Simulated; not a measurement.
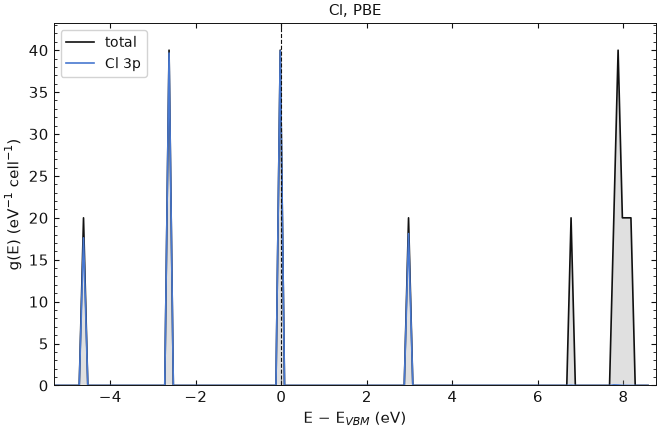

Density of states. Energies are counted from the top of the valence band. The partial curves are projected on Löwdin-orthogonalised atomic shells; they sum to less than the total at higher energies, where shells without a projector contribute.

The input:

```
crystal:
  lattice:
    - [12.0, 0.0, 0.0]
    - [0.0, 12.2, 0.0]
    - [0.0, 0.0, 12.4]
  atoms:
    - { symbol: Cl, position: [0.5, 0.5, 0.4191980818] }
    - { symbol: Cl, position: [0.5, 0.5, 0.5808019182] }
basis:
  ecutwfc: 420
  ecutrho_ratio: 4
kpoints:
  mp_grid: { grid: [1, 1, 1] }
hamiltonian:
  xc: pbe
scf:
  occupations: { method: gaussian, width: 0.01 }
  n_extra_bands: 9
output:
  forces: true
  stress: true
  eigenvalues: true
  populations: true
  dos: { projected: true, de: 0.02 }
  bader: true
```

Is there a gap at the Fermi level, and how wide?

Answer. There is a gap; over the k points computed it is 2.95 eV.

What is the character of the states on either side of the gap?

Answer. By projected weight, the top eV of the valence band is Cl 3p almost alone; the bottom eV of the conduction band is Cl 3p almost alone.

A run of the PBE single point behind this (2 atoms in its input) took 7.6 s of wall time on 2 threads (processor not recorded). The program was a development build.
